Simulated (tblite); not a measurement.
# Geometry relaxation, with input and output: C$_{5}$H$_{18}$F$_{2}$S$_{3}$Si$_{4}$ (part 1 of 2)

System: C$_{5}$H$_{18}$F$_{2}$S$_{3}$Si$_{4}$, SMILES C[SiH2]S[Si@](C)(F)S[Si@](C)(F)S[SiH](C)C.
Method: GFN2-xTB geometry optimisation, gas phase (tblite 0.8.0).

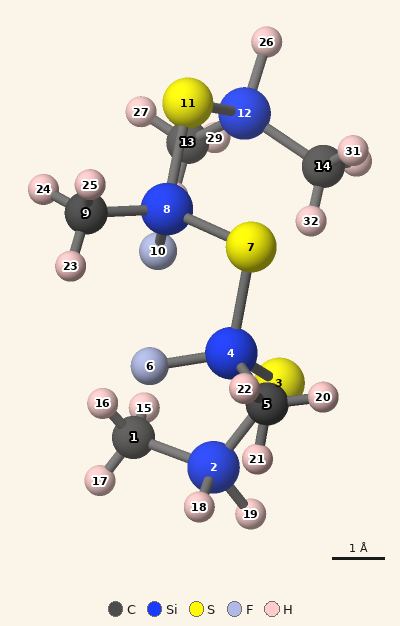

*The starting structure (ball-and-stick view, seen at an oblique angle; atoms are numbered from 1 in the order of the input).*

Bond lengths as drawn: C–H 1.08 to 1.11 Å, C–Si 1.83 to 1.85 Å, F–Si 1.60 Å, H–Si 1.48 to 1.49 Å and S–Si 2.12 to 2.14 Å.

Input file:
```
{"job": {"xc": "GFN2-xTB", "basis": "xTB", "kind": "relax"}, "charge": 0, "multiplicity": 1}
C      2.531200    -0.866400     2.384000
Si     3.460500    -0.682200     0.802600
S      2.141900    -0.707400    -0.851700
Si     1.578400     1.356000    -0.764600
C      2.799300     2.366700    -1.679200
F      1.524500     1.864900     0.753200
S     -0.330800     1.578700    -1.660900
Si    -1.460200     1.116800     0.080700
C     -1.586400     2.573000     1.189200
F     -0.826600    -0.111200     0.883100
S     -3.439500     0.592100    -0.557000
Si    -3.211600    -1.511000    -0.879400
C     -2.996800    -2.408400     0.725200
C     -1.906400    -1.895100    -2.133100
H      1.921500    -1.771800     2.392400
H      1.838200    -0.022900     2.563100
H      3.200900    -0.905200     3.246800
H      4.278400     0.547900     0.782600
H      4.390600    -1.830400     0.656900
H      2.879600     2.056800    -2.726800
H      3.797900     2.302200    -1.245300
H      2.518200     3.429100    -1.677400
H     -0.609900     2.886500     1.593000
H     -2.238100     2.355200     2.049300
H     -2.017000     3.445000     0.672400
H     -4.518400    -1.941300    -1.442900
H     -3.751100    -2.112900     1.445900
H     -2.011800    -2.227800     1.167800
H     -3.081200    -3.489300     0.561700
H     -1.970100    -2.941500    -2.433400
H     -2.014800    -1.280300    -3.030400
H     -0.905800    -1.734200    -1.734900
```

The first line tells a small driver script what to run in tblite; the rest is the geometry in Å.

Run on 1 CPU thread, shared host.

Command:
```bash
OMP_NUM_THREADS=1 python <driver script> task.json out
```

What the program printed:
```
step      E/eV     max force
  0   -1258.50884    1.797
  1   -1258.70920    0.785
  2   -1258.74600    0.400
  3   -1258.77031    0.443
  4   -1258.79778    0.371
  5   -1258.82174    0.378
  6   -1258.84156    0.330
  7   -1258.85763    0.282
  8   -1258.86785    0.228
  9   -1258.87553    0.200
 10   -1258.88286    0.190
 11   -1258.88889    0.161
 12   -1258.89403    0.140
 13   -1258.89751    0.137
 14   -1258.89946    0.092
 15   -1258.90073    0.080
 16   -1258.90181    0.071
 17   -1258.90308    0.110
 18   -1258.90448    0.112
 19   -1258.90560    0.069
 20   -1258.90638    0.045
 21   -1258.90709    0.058
 22   -1258.90788    0.083
 23   -1258.90863    0.071
 24   -1258.90914    0.040
 25   -1258.90945    0.040
 26   -1258.90945    0.040
 27   -1258.90960    0.037
 28   -1258.91026    0.045
 29   -1258.91042    0.041
 30   -1258.91083    0.030
 31   -1258.91105    0.029
 32   -1258.91142    0.053
 33   -1258.91180    0.060
 34   -1258.91222    0.041
 35   -1258.91256    0.034
 36   -1258.91290    0.036
 37   -1258.91335    0.064
 38   -1258.91397    0.073
 39   -1258.91473    0.059
 40   -1258.91549    0.064
 41   -1258.91617    0.062
 42   -1258.91682    0.071
 43   -1258.91745    0.066
 44   -1258.91809    0.051
 45   -1258.91879    0.058
 46   -1258.91955    0.076
 47   -1258.92027    0.077
 48   -1258.92082    0.066
 49   -1258.92125    0.047
 50   -1258.92172    0.078
 51   -1258.92236    0.107
 52   -1258.92308    0.094
 53   -1258.92368    0.043
 54   -1258.92408    0.043
 55   -1258.92438    0.050
 56   -1258.92469    0.063
 57   -1258.92500    0.047
 58   -1258.92528    0.032
 59   -1258.92557    0.038
 60   -1258.92592    0.055
 61   -1258.92634    0.062
 62   -1258.92671    0.039
 63   -1258.92696    0.039
 64   -1258.92718    0.043
 65   -1258.92751    0.069
 66   -1258.92810    0.092
 67   -1258.92905    0.101
 68   -1258.93025    0.109
 69   -1258.93145    0.080
 70   -1258.93250    0.067
 71   -1258.93340    0.064
 72   -1258.93422    0.070
 73   -1258.93492    0.063
 74   -1258.93547    0.059
 75   -1258.93601    0.054
 76   -1258.93665    0.071
 77   -1258.93734    0.057
 78   -1258.93800    0.044
 79   -1258.93855    0.046
 80   -1258.93900    0.056
 81   -1258.93936    0.053
 82   -1258.93966    0.036
 83   -1258.93988    0.032
 84   -1258.94007    0.031
 85   -1258.94023    0.032
 86   -1258.94038    0.021
 87   -1258.94051    0.024
 88   -1258.94067    0.035
 89   -1258.94089    0.053
 90   -1258.94119    0.055
 91   -1258.94152    0.036
 92   -1258.94184    0.040
 93   -1258.94212    0.041
 94   -1258.94238    0.051
 95   -1258.94262    0.046
 96   -1258.94286    0.035
 97   -1258.94310    0.043
 98   -1258.94337    0.043
 99   -1258.94368    0.045
100   -1258.94402    0.037
101   -1258.94433    0.041
102   -1258.94454    0.038
103   -1258.94472    0.029
104   -1258.94490    0.031
105   -1258.94510    0.029
106   -1258.94528    0.026
107   -1258.94543    0.026
108   -1258.94555    0.023
109   -1258.94568    0.026
110   -1258.94584    0.029
111   -1258.94601    0.027
112   -1258.94616    0.021
113   -1258.94626    0.020
114   -1258.94634    0.023
115   -1258.94644    0.027
116   -1258.94655    0.025
117   -1258.94668    0.029
118   -1258.94681    0.027
119   -1258.94693    0.027
120   -1258.94707    0.036
121   -1258.94727    0.040
122   -1258.94753    0.032
123   -1258.94781    0.041
124   -1258.94806    0.044
125   -1258.94825    0.037
126   -1258.94841    0.026
127   -1258.94852    0.019
128   -1258.94861    0.020
129   -1258.94870    0.027
130   -1258.94879    0.029
131   -1258.94889    0.024
132   -1258.94898    0.019
133   -1258.94907    0.025
134   -1258.94919    0.035
135   -1258.94934    0.039
136   -1258.94948    0.032
137   -1258.94959    0.020
138   -1258.94968    0.021
139   -1258.94980    0.037
140   -1258.94997    0.049
141   -1258.95017    0.047
142   -1258.95033    0.027
143   -1258.95046    0.022
144   -1258.95061    0.029
145   -1258.95082    0.045
146   -1258.95104    0.043
147   -1258.95121    0.028
148   -1258.95136    0.024
149   -1258.95152    0.027
150   -1258.95171    0.034
151   -1258.95190    0.030
152   -1258.95209    0.027
153   -1258.95228    0.032
154   -1258.95247    0.027
155   -1258.95267    0.032
156   -1258.95283    0.029
157   -1258.95295    0.024
158   -1258.95306    0.030
159   -1258.95317    0.023
160   -1258.95331    0.021
161   -1258.95345    0.018
162   -1258.95356    0.021
163   -1258.95368    0.019
164   -1258.95376    0.018
165   -1258.95384    0.016
166   -1258.95391    0.016
167   -1258.95400    0.022
168   -1258.95410    0.021
169   -1258.95418    0.015
170   -1258.95424    0.019
171   -1258.95431    0.021
172   -1258.95440    0.023
173   -1258.95449    0.023
174   -1258.95458    0.019
175   -1258.95464    0.014
176   -1258.95469    0.017
177   -1258.95475    0.018
178   -1258.95481    0.021
179   -1258.95488    0.019
180   -1258.95496    0.016
181   -1258.95504    0.018
182   -1258.95514    0.024
183   -1258.95526    0.034
184   -1258.95541    0.036
185   -1258.95555    0.023
186   -1258.95569    0.020
187   -1258.95580    0.021
188   -1258.95591    0.022
189   -1258.95603    0.026
190   -1258.95617    0.029
191   -1258.95634    0.029
192   -1258.95649    0.025
193   -1258.95660    0.020
194   -1258.95670    0.019
195   -1258.95680    0.025
196   -1258.95691    0.028
197   -1258.95702    0.022
198   -1258.95710    0.014
199   -1258.95715    0.012
200   -1258.95720    0.017
201   -1258.95725    0.021
202   -1258.95732    0.020
203   -1258.95738    0.016
204   -1258.95744    0.014
205   -1258.95749    0.012
206   -1258.95754    0.014
207   -1258.95757    0.012
208   -1258.95759    0.008
209   -1258.95761    0.009
210   -1258.95763    0.010
211   -1258.95765    0.011
212   -1258.95768    0.010
213   -1258.95770    0.012
214   -1258.95773    0.012
215   -1258.95775    0.011
216   -1258.95778    0.010
217   -1258.95781    0.012
218   -1258.95784    0.017
219   -1258.95787    0.016
220   -1258.95791    0.015
221   -1258.95794    0.015
222   -1258.95797    0.010
223   -1258.95799    0.010
224   -1258.95802    0.011
225   -1258.95805    0.018
226   -1258.95809    0.021
227   -1258.95813    0.018
228   -1258.95817    0.012
229   -1258.95821    0.011
230   -1258.95825    0.010
231   -1258.95828    0.014
232   -1258.95831    0.012
233   -1258.95833    0.011
234   -1258.95835    0.011
235   -1258.95838    0.013
236   -1258.95841    0.014
237   -1258.95845    0.014
238   -1258.95847    0.014
239   -1258.95850    0.012
240   -1258.95853    0.016
241   -1258.95856    0.014
242   -1258.95861    0.018
243   -1258.95865    0.018
244   -1258.95870    0.014
245   -1258.95874    0.015
246   -1258.95878    0.011
247   -1258.95881    0.013
248   -1258.95885    0.014
249   -1258.95891    0.022
250   -1258.95897    0.020
251   -1258.95903    0.020
252   -1258.95909    0.022
253   -1258.95915    0.019
254   -1258.95922    0.016
255   -1258.95929    0.016
256   -1258.95936    0.018
257   -1258.95942    0.018
258   -1258.95950    0.025
259   -1258.95961    0.025
260   -1258.95972    0.021
261   -1258.95981    0.020
262   -1258.95990    0.023
263   -1258.96001    0.024
264   -1258.96014    0.023
265   -1258.96028    0.030
266   -1258.96049    0.028
267   -1258.96077    0.038
268   -1258.96107    0.042
269   -1258.96134    0.033
270   -1258.96154    0.033
271   -1258.96180    0.039
272   -1258.96208    0.038
273   -1258.96245    0.045
274   -1258.96287    0.053
275   -1258.96340    0.049
276   -1258.96368    0.069
277   -1258.96421    0.072
278   -1258.96464    0.064
279   -1258.96553    0.039
280   -1258.96600    0.041
281   -1258.96659    0.038
282   -1258.96699    0.034
283   -1258.96751    0.038
284   -1258.96789    0.037
285   -1258.96796    0.049
286   -1258.96835    0.040
287   -1258.96852    0.036
288   -1258.96885    0.028
289   -1258.96913    0.031
290   -1258.96944    0.031
291   -1258.96969    0.026
292   -1258.96988    0.028
293   -1258.97006    0.023
294   -1258.97021    0.018
295   -1258.97032    0.016
296   -1258.97040    0.015
297   -1258.97048    0.018
298   -1258.97057    0.020
299   -1258.97068    0.019
300   -1258.97080    0.022
301   -1258.97094    0.027
302   -1258.97108    0.025
303   -1258.97120    0.022
304   -1258.97130    0.019
305   -1258.97139    0.018
306   -1258.97150    0.023
307   -1258.97162    0.029
308   -1258.97173    0.031
309   -1258.97186    0.029
310   -1258.97198    0.028
311   -1258.97211    0.028
312   -1258.97223    0.030
313   -1258.97235    0.030
314   -1258.97250    0.026
315   -1258.97266    0.027
316   -1258.97280    0.023
317   -1258.97289    0.023
318   -1258.97297    0.020
319   -1258.97304    0.014
320   -1258.97311    0.015
321   -1258.97318    0.014
322   -1258.97324    0.017
323   -1258.97331    0.021
324   -1258.97341    0.025
325   -1258.97351    0.019
326   -1258.97360    0.024
327   -1258.97368    0.023
328   -1258.97376    0.023
329   -1258.97384    0.021
330   -1258.97391    0.017
331   -1258.97399    0.025
332   -1258.97409    0.026
333   -1258.97418    0.026
334   -1258.97426    0.022
335   -1258.97433    0.020
336   -1258.97441    0.020
337   -1258.97450    0.027
338   -1258.97461    0.023
339   -1258.97470    0.021
340   -1258.97477    0.021
341   -1258.97484    0.026
342   -1258.97490    0.025
343   -1258.97497    0.014
344   -1258.97503    0.016
345   -1258.97510    0.019
346   -1258.97517    0.026
347   -1258.97524    0.020
348   -1258.97530    0.020
349   -1258.97537    0.019
350   -1258.97544    0.026
351   -1258.97552    0.026
352   -1258.97558    0.016
353   -1258.97563    0.016
354   -1258.97569    0.017
355   -1258.97575    0.021
356   -1258.97582    0.018
357   -1258.97587    0.017
358   -1258.97592    0.018
359   -1258.97597    0.017
360   -1258.97603    0.015
361   -1258.97609    0.016
362   -1258.97615    0.017
363   -1258.97620    0.015
364   -1258.97625    0.015
365   -1258.97631    0.016
366   -1258.97638    0.020
367   -1258.97646    0.030
368   -1258.97655    0.031
369   -1258.97664    0.021
370   -1258.97672    0.020
371   -1258.97679    0.024
372   -1258.97686    0.023
373   -1258.97694    0.022
374   -1258.97702    0.016
375   -1258.97707    0.014
376   -1258.97711    0.016
377   -1258.97714    0.011
378   -1258.97717    0.009
379   -1258.97720    0.011
380   -1258.97723    0.010
381   -1258.97726    0.012
382   -1258.97730    0.014
383   -1258.97733    0.011
384   -1258.97736    0.008
385   -1258.97738    0.009
386   -1258.97741    0.013
387   -1258.97744    0.014
388   -1258.97748    0.011
389   -1258.97751    0.011
390   -1258.97754    0.009
391   -1258.97756    0.009
392   -1258.97759    0.011
393   -1258.97762    0.010
394   -1258.97765    0.013
395   -1258.97769    0.015
396   -1258.97773    0.013
397   -1258.97776    0.015
398   -1258.97780    0.013
399   -1258.97783    0.014
400   -1258.97786    0.013
401   -1258.97789    0.012
402   -1258.97792    0.010
403   -1258.97795    0.011
404   -1258.97797    0.011
405   -1258.97799    0.012
406   -1258.97801    0.011
407   -1258.97804    0.011
408   -1258.97806    0.012
409   -1258.97808    0.010
410   -1258.97810    0.008
411   -1258.97811    0.008
412   -1258.97813    0.009
413   -1258.97815    0.009
414   -1258.97816    0.008
415   -1258.97817    0.007
416   -1258.97818    0.013
417   -1258.97820    0.015
418   -1258.97822    0.013
419   -1258.97824    0.007
420   -1258.97824    0.006
421   -1258.97825    0.008
422   -1258.97826    0.010
423   -1258.97828    0.010
424   -1258.97829    0.009
425   -1258.97831    0.009
426   -1258.97832    0.009
427   -1258.97833    0.009
428   -1258.97835    0.009
429   -1258.97836    0.009
430   -1258.97838    0.007
431   -1258.97838    0.005
432   -1258.97839    0.005
433   -1258.97840    0.008
434   -1258.97841    0.010
435   -1258.97842    0.008
436   -1258.97843    0.007
437   -1258.97844    0.006
438   -1258.97844    0.007
439   -1258.97845    0.007
440   -1258.97846    0.008
441   -1258.97847    0.008
442   -1258.97847    0.005
443   -1258.97848    0.005
444   -1258.97848    0.004
445   -1258.97849    0.007
446   -1258.97850    0.007
447   -1258.97851    0.005
448   -1258.97851    0.004
```

Trajectory as extended XYZ (Å, eV, eV/Å), 12 frames, from step=0 to step=448:
```
32
Properties=species:S:1:pos:R:3:forces:R:3 step=0 energy=-1258.50884
C     2.5312   -0.8664    2.3840   -0.9510   0.3170   1.2010
Si    3.4605   -0.6822    0.8026    1.6950  -0.2710  -0.0040
S     2.1419   -0.7074   -0.8517   -0.3940  -0.0270  -0.3710
Si    1.5784    1.3560   -0.7646   -0.4030  -0.9650  -0.3210
C     2.7993    2.3667   -1.6792    0.9310   1.1770  -0.7960
F     1.5245    1.8649    0.7532   -0.0110   0.1980   0.5480
S    -0.3308    1.5787   -1.6609    0.0840   0.0600  -0.3070
Si   -1.4602    1.1168    0.0807   -1.0980  -0.3140  -0.8670
C    -1.5864    2.5730    1.1892   -0.0330   1.3520   1.1830
F    -0.8266   -0.1112    0.8831    0.4090  -0.4140   0.3000
S    -3.4395    0.5921   -0.5570    0.1160   0.4750   0.2060
Si   -3.2116   -1.5110   -0.8794   -1.3040  -0.3120  -0.6310
C    -2.9968   -2.4084    0.7252    0.4970  -0.7170   0.8250
C    -1.9064   -1.8951   -2.1331    0.7590  -0.1920  -0.6960
H     1.9215   -1.7718    2.3924    0.0950   0.0780   0.0050
H     1.8382   -0.0229    2.5631    0.3140  -0.3900  -0.1050
H     3.2009   -0.9052    3.2468   -0.1090  -0.0400  -0.2000
H     4.2784    0.5479    0.7826   -0.2030  -0.1420  -0.0740
H     4.3906   -1.8304    0.6569   -0.3620   0.3070  -0.1840
H     2.8796    2.0568   -2.7268   -0.0620   0.0680   0.3230
H     3.7979    2.3022   -1.2453   -0.1380  -0.0470  -0.0390
H     2.5182    3.4291   -1.6774    0.0980  -0.3320  -0.0420
H    -0.6099    2.8865    1.5930   -0.4060  -0.1380  -0.1790
H    -2.2381    2.3552    2.0493    0.2400   0.1100  -0.3320
H    -2.0170    3.4450    0.6724    0.1690  -0.4240   0.1840
H    -4.5184   -1.9413   -1.4429    0.1780   0.3350   0.1240
H    -3.7511   -2.1129    1.4459   -0.0020  -0.0440   0.0870
H    -2.0118   -2.2278    1.1678   -0.2700  -0.0680  -0.0180
H    -3.0812   -3.4893    0.5617   -0.0090   0.3100   0.1260
H    -1.9701   -2.9415   -2.4334    0.0460   0.1570  -0.0130
H    -2.0148   -1.2803   -3.0304    0.0800  -0.1270   0.1690
H    -0.9058   -1.7342   -1.7349    0.0430   0.0200  -0.1030
32
Properties=species:S:1:pos:R:3:forces:R:3 step=40 energy=-1258.91549
C     2.5201   -0.8830    2.4707   -0.0090   0.0010   0.0110
Si    3.5314   -0.7625    0.8801    0.0030  -0.0040  -0.0110
S     2.1796   -0.7221   -0.8210   -0.0250  -0.0430  -0.0150
Si    1.6052    1.3286   -0.8723    0.0100   0.0110   0.0020
C     2.8331    2.4360   -1.7714    0.0240   0.0170  -0.0260
F     1.5658    1.8777    0.6595    0.0130   0.0150   0.0280
S    -0.3589    1.5539   -1.6801   -0.0240   0.0260  -0.0530
Si   -1.5729    1.1697    0.0679   -0.0050   0.0050   0.0200
C    -1.6288    2.6492    1.2336    0.0020   0.0170   0.0090
F    -0.8183   -0.0266    0.8695   -0.0150  -0.0040   0.0110
S    -3.5156    0.5407   -0.4907    0.0170   0.0030   0.0250
Si   -3.2749   -1.6031   -0.9170   -0.0040  -0.0100   0.0210
C    -3.0042   -2.4953    0.7367    0.0010  -0.0230   0.0120
C    -1.8548   -1.8857   -2.1378   -0.0070   0.0030   0.0040
H     1.9044   -1.7788    2.4700   -0.0070  -0.0210  -0.0020
H     1.8523   -0.0329    2.5808   -0.0040   0.0300  -0.0110
H     3.1644   -0.9192    3.3435    0.0070  -0.0020   0.0200
H     4.3277    0.4606    0.7991    0.0180  -0.0220   0.0200
H     4.3168   -1.9545    0.5908    0.0070   0.0070   0.0030
H     2.9177    2.1499   -2.8128   -0.0030  -0.0090  -0.0360
H     3.8175    2.3536   -1.3226    0.0160  -0.0210   0.0150
H     2.5351    3.4780   -1.7352   -0.0460   0.0120   0.0120
H    -0.6338    2.9046    1.5838    0.0170   0.0000  -0.0040
H    -2.2482    2.4332    2.0980   -0.0110  -0.0080   0.0020
H    -2.0452    3.5180    0.7355   -0.0100   0.0110  -0.0070
H    -4.5969   -1.8717   -1.4842    0.0220   0.0070   0.0010
H    -3.7485   -2.2007    1.4713   -0.0210   0.0020  -0.0120
H    -2.0271   -2.2755    1.1578    0.0150   0.0210  -0.0290
H    -3.0721   -3.5706    0.6075   -0.0040  -0.0280   0.0050
H    -1.8556   -2.9133   -2.4884    0.0210   0.0070  -0.0230
H    -1.9469   -1.2344   -3.0027    0.0100  -0.0040  -0.0100
H    -0.8836   -1.6922   -1.6872   -0.0080   0.0030   0.0200
32
Properties=species:S:1:pos:R:3:forces:R:3 step=81 energy=-1258.93936
C     2.3918   -0.8392    2.4766   -0.0010   0.0020  -0.0030
Si    3.4008   -0.8976    0.8803   -0.0010  -0.0080   0.0030
S     2.0578   -0.7694   -0.8241   -0.0060   0.0080  -0.0140
Si    1.5634    1.3054   -0.8898    0.0240   0.0120  -0.0100
C     2.7254    2.3694   -1.9217    0.0100  -0.0080  -0.0020
F     1.6467    1.8905    0.6278    0.0040   0.0070  -0.0180
S    -0.4337    1.5920   -1.5896   -0.0280   0.0020   0.0080
Si   -1.5743    1.2154    0.2148    0.0400   0.0160  -0.0310
C    -1.6262    2.7651    1.2840   -0.0010   0.0140   0.0200
F    -0.7605    0.0843    1.0526   -0.0050  -0.0130  -0.0050
S    -3.4918    0.4682   -0.2593   -0.0190  -0.0190  -0.0080
Si   -3.1349   -1.6103   -0.9130   -0.0070  -0.0060  -0.0030
C    -2.9443   -2.6399    0.6709    0.0050   0.0080   0.0000
C    -1.6376   -1.7445   -2.0654    0.0020   0.0080   0.0030
H     1.6876   -1.6671    2.5225    0.0140   0.0090   0.0020
H     1.8151    0.0798    2.5472    0.0150  -0.0030  -0.0030
H     3.0407   -0.8982    3.3455   -0.0220  -0.0040   0.0160
H     4.3435    0.2134    0.7582   -0.0110  -0.0120   0.0010
H     4.0365   -2.1856    0.6319   -0.0070   0.0180   0.0030
H     2.7033    2.0633   -2.9622    0.0040   0.0080   0.0200
H     3.7487    2.2883   -1.5683   -0.0160  -0.0160   0.0020
H     2.4310    3.4132   -1.8734    0.0060  -0.0140  -0.0070
H    -0.6218    3.0687    1.5637    0.0150  -0.0040   0.0010
H    -2.1947    2.5940    2.1916   -0.0180  -0.0140   0.0120
H    -2.0897    3.5881    0.7505   -0.0110  -0.0020  -0.0080
H    -4.4056   -1.8498   -1.5955   -0.0110  -0.0010  -0.0020
H    -3.7673   -2.4506    1.3559    0.0260  -0.0120  -0.0090
H    -2.0205   -2.3874    1.1863   -0.0100  -0.0180   0.0070
H    -2.9280   -3.7042    0.4542    0.0130   0.0310  -0.0010
H    -1.6068   -2.7181   -2.5466   -0.0080   0.0240   0.0160
H    -1.6693   -0.9882   -2.8459    0.0040  -0.0110   0.0170
H    -0.7006   -1.6172   -1.5267   -0.0020  -0.0010  -0.0060
```

The GFN2-xTB geometry optimisation behind this (32 atoms in its input) took 20 s on one thread of Intel Xeon Platinum 8488C. The machine was shared with other jobs, which can slow a run.
